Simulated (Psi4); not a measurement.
**Run report: GaNH2ClF, single-point calculation**

System: GaNH2ClF.
Method: MP2/def2-TZVP, RHF (Psi4 1.11).

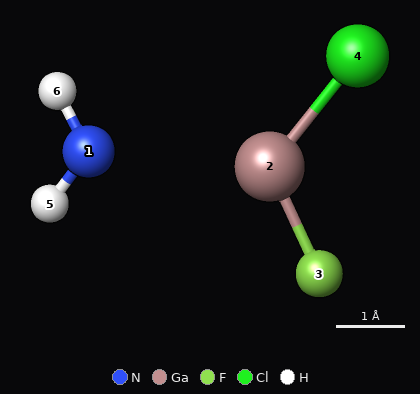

*The input geometry (ball-and-stick view, seen on its broad side; atoms are numbered from 1 in the order of the input). Sticks mark near contacts.*

The input (input.in):
```
memory 1600 mb

molecule {
  0 1
  N     -0.406609     1.896037    -0.075301
  Ga     0.233000    -0.711000     0.012900
  F      1.569300    -1.221300     1.009300
  Cl    -0.740100    -2.208600    -1.123700
  H     -0.011309     2.560537     0.567399
  H     -1.241809     2.227637    -0.525001
  units angstrom
  symmetry c1
}

set {
  basis def2-TZVP
  num_frozen_docc 16
}

result, w = energy("mp2", return_wfn=True)
print_variables()
```

Run on 1 thread of Intel Xeon (Granite Rapids), 64 GiB of memory available, shared host.

Launched with:
```bash
psi4 input.in input.out -n 1
```

The program's output:
```
Psi4 1.11 release

    SCF Algorithm Type (re)set to DF.

   => Loading Basis Set <=

    Name: DEF2-TZVP
    Role: ORBITAL
    Keyword: BASIS

         ---------------------------------------------------------
                                   SCF
                              RHF Reference
                        1 Threads,   1525 MiB Core
         ---------------------------------------------------------

  ==> Geometry <==

    Molecular point group: c1
    Full point group: C1

    Geometry (in Angstrom), charge = 0, multiplicity = 1:

       Center              X                  Y                   Z               Mass
    ------------   -----------------  -----------------  -----------------  -----------------
         N           -0.500457962969     2.745966682818     0.070417529243    14.003074004430
         GA           0.139151037031     0.138929682818     0.158618529243    68.925573500000
         F            1.475451037031    -0.371370317182     1.155018529243    18.998403162730
         CL          -0.833948962969    -1.358670317182    -0.977981470757    34.968852682000
         H           -0.105157962969     3.410466682818     0.713117529243     1.007825032230
         H           -1.335657962969     3.077566682818    -0.379282470757     1.007825032230

  Running in c1 symmetry.

  Rotational constants: A =      0.14578  B =      0.07901  C =      0.05126 [cm^-1]
  Rotational constants: A =   4370.32982  B =   2368.75754  C =   1536.62566 [MHz]
  Nuclear repulsion =  330.700988789283315

  Charge       = 0
  Multiplicity = 1
  Electrons    = 66
  Nalpha       = 33
  Nbeta        = 33

  ==> Algorithm <==

  SCF Algorithm Type is DF.
  DIIS enabled.
  MOM disabled.
  Fractional occupation disabled.
  Guess Type is SAD.
  Energy threshold   = 1.00e-08
  Density threshold  = 1.00e-08
  Integral threshold = 1.00e-12

  ==> Primary Basis <==

  Basis Set: DEF2-TZVP
    Blend: DEF2-TZVP
    Number of shells: 59
    Number of basis functions: 159
    Number of Cartesian functions: 181
    Spherical Harmonics?: true
    Max angular momentum: 3

   => Loading Basis Set <=

    Name: (DEF2-TZVP AUX)
    Role: JKFIT
    Keyword: DF_BASIS_SCF

  ==> Integral Setup <==

  DFHelper Memory: AOs need 0.108 GiB; user supplied 1.118 GiB.
  SCF_SUBTYPE=INCORE selected. In-core MEM_DF algorithm will be used.
  Using in-core AOs.

  ==> MemDFJK: Density-Fitted J/K Matrices <==

    J tasked:                   Yes
    K tasked:                   Yes
    wK tasked:                   No
    Memory [MiB]:              1144
    Algorithm:                 Core
    Schwarz Cutoff:           1E-12
    Mask sparsity (%):       9.9759
    Fitting Condition:        1E-10

   => Auxiliary Basis Set <=

  Basis Set: (DEF2-TZVP AUX)
    Blend: DEF2-UNIVERSAL-JKFIT
    Number of shells: 160
    Number of basis functions: 584
    Number of Cartesian functions: 752
    Spherical Harmonics?: true
    Max angular momentum: 5

  Minimum eigenvalue in the overlap matrix is 5.3721277827E-03.
  Reciprocal condition number of the overlap matrix is 9.9214387829E-04.
    Using symmetric orthogonalization.

  ==> Pre-Iterations <==

  SCF Guess: Superposition of Atomic Densities via on-the-fly atomic UHF (no occupation information).

   -------------------------
    Irrep   Nso     Nmo
   -------------------------
     A        159     159
   -------------------------
    Total     159     159
   -------------------------

  ==> Iterations <==

                           Total Energy        Delta E     RMS |[F,P]|

   @DF-RHF iter SAD: -2532.70660336945184   -2.53271e+03   0.00000e+00
   @DF-RHF iter   1: -2536.39391127111094   -3.68731e+00   1.81396e-02 ADIIS/DIIS
   @DF-RHF iter   2: -2536.56561698803580   -1.71706e-01   1.93426e-02 ADIIS/DIIS
   @DF-RHF iter   3: -2537.87372296363583   -1.30811e+00   8.82031e-04 ADIIS/DIIS
   @DF-RHF iter   4: -2537.87967670257649   -5.95374e-03   3.91639e-04 ADIIS/DIIS
   @DF-RHF iter   5: -2537.88137228266987   -1.69558e-03   9.53726e-05 DIIS
   @DF-RHF iter   6: -2537.88152361654011   -1.51334e-04   2.83318e-05 DIIS
   @DF-RHF iter   7: -2537.88154253531638   -1.89188e-05   1.00057e-05 DIIS
   @DF-RHF iter   8: -2537.88154763733064   -5.10201e-06   4.60901e-06 DIIS
   @DF-RHF iter   9: -2537.88154863537466   -9.98044e-07   2.31772e-06 DIIS
   @DF-RHF iter  10: -2537.88154896461583   -3.29241e-07   1.05223e-06 DIIS
   @DF-RHF iter  11: -2537.88154907924263   -1.14627e-07   4.70582e-07 DIIS
   @DF-RHF iter  12: -2537.88154911125184   -3.20092e-08   2.31294e-07 DIIS
   @DF-RHF iter  13: -2537.88154912043819   -9.18635e-09   9.11719e-08 DIIS
   @DF-RHF iter  14: -2537.88154912163554   -1.19735e-09   3.47844e-08 DIIS
   @DF-RHF iter  15: -2537.88154912175150   -1.15961e-10   6.46936e-09 DIIS
  Energy and wave function converged.

  ==> Post-Iterations <==

    Orbital Energies [Eh]
    ---------------------

    Doubly Occupied:

       1A   -378.929845     2A   -104.865548     3A    -48.275087
       4A    -42.605743     5A    -42.602823     6A    -42.601472
       7A    -26.282913     8A    -15.530969     9A    -10.593831
      10A     -8.060430    11A     -8.059315    12A     -8.059231
      13A     -6.506032    14A     -4.604230    15A     -4.598471
      16A     -4.597073    17A     -1.564371    18A     -1.318105
      19A     -1.313771    20A     -1.313202    21A     -1.309931
      22A     -1.302456    23A     -1.110952    24A     -1.054931
      25A     -0.692058    26A     -0.644869    27A     -0.641632
      28A     -0.612793    29A     -0.571730    30A     -0.505816
      31A     -0.504322    32A     -0.429586    33A     -0.353402

    Virtual:

      34A     -0.009075    35A      0.045347    36A      0.134393
      37A      0.144839    38A      0.183059    39A      0.228360
      40A      0.267610    41A      0.291726    42A      0.292060
      43A      0.302917    44A      0.313646    45A      0.340708
      46A      0.367804    47A      0.384603    48A      0.487558
      49A      0.496037    50A      0.515526    51A      0.542143
      52A      0.557325    53A      0.571904    54A      0.602118
      55A      0.634820    56A      0.665907    57A      0.695359
      58A      0.702117    59A      0.736117    60A      0.758733
      61A      0.779027    62A      0.784877    63A      0.829945
      64A      0.840289    65A      0.910168    66A      0.948932
      67A      0.972384    68A      0.983127    69A      1.030988
      70A      1.036504    71A      1.120450    72A      1.125992
      73A      1.143399    74A      1.165342    75A      1.210198
      76A      1.215749    77A      1.289519    78A      1.310977
      79A      1.363054    80A      1.396981    81A      1.455678
      82A      1.522060    83A      1.569551    84A      1.602016
      85A      1.975124    86A      2.086622    87A      2.100259
      88A      2.156275    89A      2.164867    90A      2.178463
      91A      2.198966    92A      2.207208    93A      2.267067
      94A      2.312442    95A      2.320810    96A      2.353081
      97A      2.375280    98A      2.379920    99A      2.384650
     100A      2.394344   101A      2.415887   102A      2.454789
     103A      2.476266   104A      2.487600   105A      2.518701
     106A      2.557692   107A      2.559301   108A      2.567288
     109A      2.574191   110A      2.634131   111A      2.641935
     112A      2.739623   113A      2.760689   114A      2.775485
     115A      2.856227   116A      2.896693   117A      2.943243
     118A      2.981642   119A      3.170036   120A      3.295356
     121A      3.518814   122A      3.619748   123A      3.746978
     124A      3.784462   125A      3.849205   126A      3.932070
     127A      4.332795   128A      4.341710   129A      4.436900
     130A      4.655835   131A      4.689419   132A      4.696429
     133A      4.855926   134A      5.019170   135A      5.054584
     136A      5.143607   137A      5.241180   138A      5.306463
     139A      5.640605   140A      5.749816   141A      6.193230
     142A      7.409713   143A      7.409944   144A      7.410107
     145A      7.414186   146A      7.422053   147A      7.437169
     148A      7.473945   149A      8.912221   150A      8.922342
     151A      9.129198   152A      9.159431   153A      9.409657
     154A     11.468130   155A     11.484845   156A     11.793315
     157A     25.580215   158A     32.845879   159A     58.605569

    Final Occupation by Irrep:
              A
    DOCC [    33 ]
    NA   [    33 ]
    NB   [    33 ]

  @DF-RHF Final Energy: -2537.88154912175150

   => Energetics <=

    Nuclear Repulsion Energy =            330.7009887892833149
    One-Electron Energy =               -4193.1312055375756245
    Two-Electron Energy =                1324.5486676265404640
    Total Energy =                      -2537.8815491217519593

Computation Completed

Properties will be evaluated at   0.000000,   0.000000,   0.000000 [a0]

Properties computed using the SCF density matrix

 Multipole Moments:

 ------------------------------------------------------------------------------------
     Multipole            Electronic (a.u.)      Nuclear  (a.u.)        Total (a.u.)
 ------------------------------------------------------------------------------------

 L = 1.  Multiply by 2.5417464519 to convert [e a0] to [Debye]
 Dipole X            :          2.5603553           -2.8882811           -0.3279259
 Dipole Y            :         -6.9906300            6.7593464           -0.2312836
 Dipole Z            :          0.8089325           -0.9195144           -0.1105819
 Magnitude           :                                                    0.4162401

 ------------------------------------------------------------------------------------

	total time  =          2 seconds =       0.03 minutes

  //>>>>>>>>>>>>>>>>>>>>>>>>>>>>>>>>>>>//
  //               DFMP2               //
  //<<<<<<<<<<<<<<<<<<<<<<<<<<<<<<<<<<<//

   => Loading Basis Set <=

    Name: (DEF2-TZVP AUX)
    Role: RIFIT
    Keyword: DF_BASIS_MP2

	 --------------------------------------------------------
	                          DF-MP2
	      2nd-Order Density-Fitted Moller-Plesset Theory
	              RMP2 Wavefunction,   1 Threads

	 --------------------------------------------------------

   => Auxiliary Basis Set <=

  Basis Set: (DEF2-TZVP AUX)
    Blend: DEF2-TZVP-RI
    Number of shells: 124
    Number of basis functions: 454
    Number of Cartesian functions: 584
    Spherical Harmonics?: true
    Max angular momentum: 5

	 --------------------------------------------------------
	                 NBF =   159, NAUX =   454
	 --------------------------------------------------------
	   CLASS    FOCC     OCC    AOCC    AVIR     VIR    FVIR
	   PAIRS      16      33      17     126     126       0
	 --------------------------------------------------------

	-----------------------------------------------------------
	 ==================> DF-MP2 Energies <====================
	-----------------------------------------------------------
	 Reference Energy          =   -2537.8815491217515046 [Eh]
	 Singles Energy            =      -0.0000000000000000 [Eh]
	 Same-Spin Energy          =      -0.2357667051655084 [Eh]
	 Opposite-Spin Energy      =      -0.6363766427529876 [Eh]
	 Correlation Energy        =      -0.8721433479184959 [Eh]
	 Total Energy              =   -2538.7536924696701135 [Eh]
	-----------------------------------------------------------
	 ================> DF-SCS-MP2 Energies <==================
	-----------------------------------------------------------
	 SCS Same-Spin Scale       =       0.3333333333333333 [-]
	 SCS Opposite-Spin Scale   =       1.2000000000000000 [-]
	 SCS Same-Spin Energy      =      -0.0785889017218361 [Eh]
	 SCS Opposite-Spin Energy  =      -0.7636519713035851 [Eh]
	 SCS Correlation Energy    =      -0.8422408730254212 [Eh]
	 SCS Total Energy          =   -2538.7237899947767801 [Eh]
	-----------------------------------------------------------

	total time  =          1 seconds =       0.02 minutes

  Variable Map:
  ----------------------------------------------------------------------------
  "CURRENT CORRELATION ENERGY"           =>      -0.872143347918
  "CURRENT ENERGY"                       =>   -2538.753692469670
  "CURRENT REFERENCE ENERGY"             =>   -2537.881549121752
  "CUSTOM SCS-MP2 CORRELATION ENERGY"    =>      -0.842240873025
  "CUSTOM SCS-MP2 TOTAL ENERGY"          =>   -2538.723789994777
  "DD SOLVATION ENERGY"                  =>       0.000000000000
  "HF KINETIC ENERGY"                    =>    2537.263844223761
  "HF POTENTIAL ENERGY"                  =>   -5075.145393345513
  "HF TOTAL ENERGY"                      =>   -2537.881549121752
  "HF VIRIAL RATIO"                      =>       2.000243453159
  "MP2 CORRELATION ENERGY"               =>      -0.872143347918
  "MP2 DOUBLES ENERGY"                   =>      -0.872143347918
  "MP2 OPPOSITE-SPIN CORRELATION ENERGY" =>      -0.636376642753
  "MP2 SAME-SPIN CORRELATION ENERGY"     =>      -0.235766705166
  "MP2 SINGLES ENERGY"                   =>      -0.000000000000
  "MP2 TOTAL ENERGY"                     =>   -2538.753692469670
  "NUCLEAR REPULSION ENERGY"             =>     330.700988789283
  "ONE-ELECTRON ENERGY"                  =>   -4193.131205537576
  "PCM POLARIZATION ENERGY"              =>       0.000000000000
  "PE ENERGY"                            =>       0.000000000000
  "SCF ITERATION ENERGY"                 =>   -2537.881549121752
  "SCF ITERATIONS"                       =>      15.000000000000
  "SCF TOTAL ENERGY"                     =>   -2537.881549121752
  "SCS-MP2 CORRELATION ENERGY"           =>      -0.842240873025
  "SCS-MP2 TOTAL ENERGY"                 =>   -2538.723789994777
  "TWO-ELECTRON ENERGY"                  =>    1324.548667626540

  Array Variable Map:
  ----------------------------------------------------------------------------
  "CURRENT DIPOLE"                       =>      -0.327925886780 ... -0.110581946574 1 by 3
  "SCF DIPOLE"                           =>      -0.327925886780 ... -0.110581946574 1 by 3
  "SCF TOTAL ENERGIES"                   =>   -2532.706603369452 ... -2537.881549121752 1 by 16

    Psi4 run time: 0:00:03.02
```

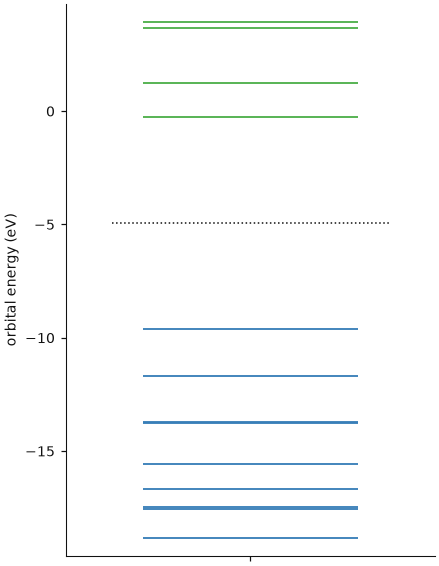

*Orbital energies near the frontier (SCF reference); the dotted line parts filled from empty levels, and levels within 0.02 eV of each other stand side by side.*

Highest filled −9.62 eV, lowest empty −0.25 eV, 9.37 eV apart.

Summary:

| quantity | value |
| --- | --- |
| outcome | converged |
| total energy | −2538.753692 hartree |
| SCF energy | −2537.881549 hartree |
| MP2 energy | −2538.753692 hartree |
| correlation energy | −0.872143 hartree |
| basis functions | 159 |
| HOMO of the SCF reference | −9.62 eV |
| LUMO of the SCF reference | −0.25 eV |
| wall time | 4.2 s |
| peak memory | 0.33 GiB |
